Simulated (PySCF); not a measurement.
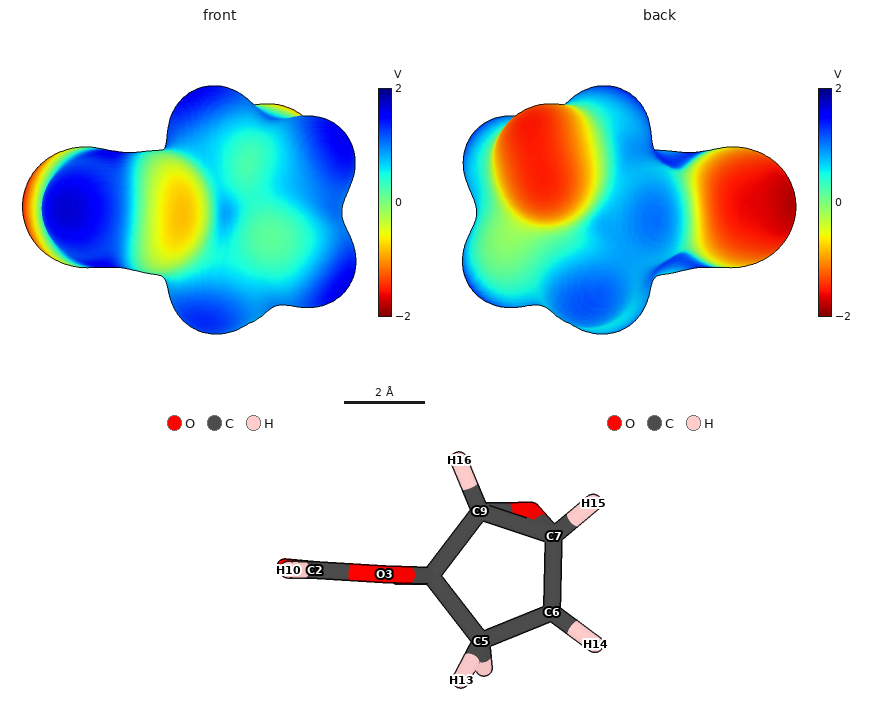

*C6H7O3 (doublet). The molecular electrostatic potential painted on the density surface at 0.004 e/bohr³, seen from the front and from behind; red is negative and blue positive. The bare structure is drawn below in the same view.*

Geometry: GFN2-xTB.

These are results of PySCF 2.14.0, density-fitted response routines, UKS B3LYP, pcH-1 on C H O, non-relativistic, mean-field spin-orbit, GIAO, not measurements.

Input file:

```
{"job": {"kind": "epr", "basis": "pcH-1"}, "charge": 0, "multiplicity": 2}
O      2.769905    -1.622424     0.325409
C      2.667367    -0.451395     0.117423
O      1.551187     0.240012    -0.041188
C      0.306413    -0.465180     0.041167
C     -0.544981    -0.181306    -1.216597
C     -1.592858     0.781927    -0.790993
C     -1.668402     0.839962     0.649120
O     -1.787574    -0.432135     1.293574
C     -0.510226     0.094245     1.198656
H      3.519739     0.241739     0.020397
H      0.520109    -1.531382     0.175595
H     -0.980720    -1.113657    -1.594931
H      0.082321     0.226064    -2.014259
H     -2.188564     1.362994    -1.463715
H     -2.146306     1.657444     1.170684
H     -0.005008     0.362035     2.118247
```

Launched as:

```sh
OMP_NUM_THREADS=1 python probes_run.py task.json out
```

> Describe the electrostatic potential map.

The most negative region (about −1.8 V, or −42 kcal/mol for a unit charge) lies over O1, the most positive (about +1.7 V, or +39 kcal/mol for a unit charge) over H10. O1 is a likely acceptor of a hydrogen bond.

Time and hardware: the PySCF run behind this (16 atoms in its input) took 70 s on one thread of Arm Neoverse V2, with a peak memory of 0.97 GiB. The host was shared with other jobs.
